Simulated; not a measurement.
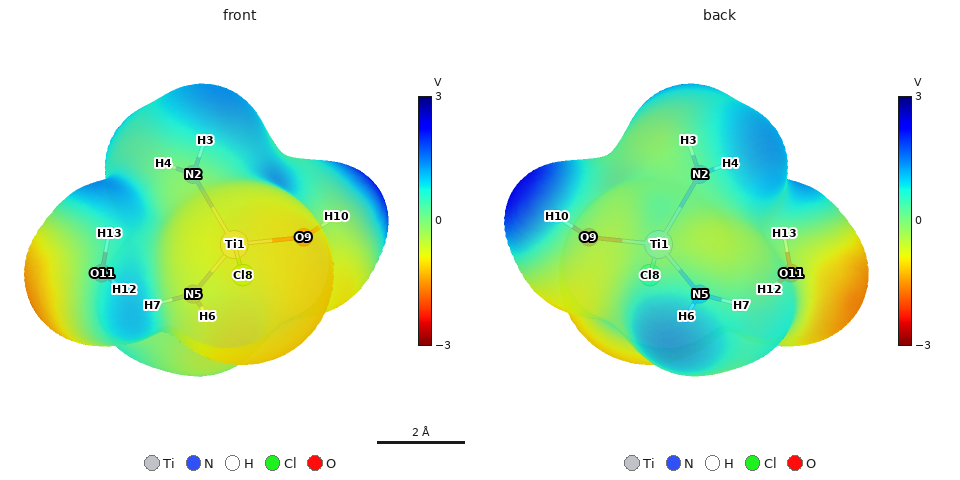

ClH$_{5}$N$_{2}$OTi···H$_{2}$O. The electrostatic potential painted on the density surface at 0.001 e/bohr³, seen from the front and from behind; red is negative and blue positive.

All numbers below come from RHF/def2-SVP.

Input file:

```
crystal:
  periodic: [false, false, false]
  atoms:
    - { symbol: Ti, position_ang: [-0.096216, -0.154218, 0.092755] }
    - { symbol: "N", position_ang: [-0.100151, -0.013097, 2.089382] }
    - { symbol: H, position_ang: [-0.95803, -0.040639, 2.611846] }
    - { symbol: H, position_ang: [0.638739, -0.428491, 2.629264] }
    - { symbol: "N", position_ang: [1.62956, -0.167149, -0.501681] }
    - { symbol: H, position_ang: [2.062743, -0.869616, -1.071498] }
    - { symbol: H, position_ang: [2.195897, 0.654558, -0.38139] }
    - { symbol: Cl, position_ang: [-1.453201, 1.445985, -0.748359] }
    - { symbol: O, position_ang: [-0.72757, -1.706873, -0.391243] }
    - { symbol: H, position_ang: [-1.275043, -2.461219, -0.256966] }
    - { symbol: O, position_ang: [1.446749, 2.373097, 1.090991] }
    - { symbol: H, position_ang: [2.222558, 2.620693, 1.566007] }
    - { symbol: H, position_ang: [0.845465, 2.00947, 1.760891] }
basis:
  gaussian: { orbitals: def2-SVP }
hamiltonian:
  xc: hf
relax:
  f_tol: 0.03
  max_steps: 50
output:
  orbitals: {}
```

Command:

```sh
dft run input.yaml --threads 4 --pin off --max-ram 5120MiB --backend cpu --events-out ev --progress --plain --runs-dir out
```

The fields are those of the relaxed geometry.

Question: Describe the electrostatic potential map.

Answer: The most negative region (about −1.6 V, or −37 kcal/mol for a unit charge) lies over O11, the most positive (about +2.3 V, or +53 kcal/mol for a unit charge) over H10. O11 is a likely acceptor of a hydrogen bond.

Timing: the run behind this (13 atoms in its input) took 2.9 min on 4 threads of Arm Neoverse N1, with a peak memory of 0.43 GiB. The host was shared, so the time is rough. The program was a development build.
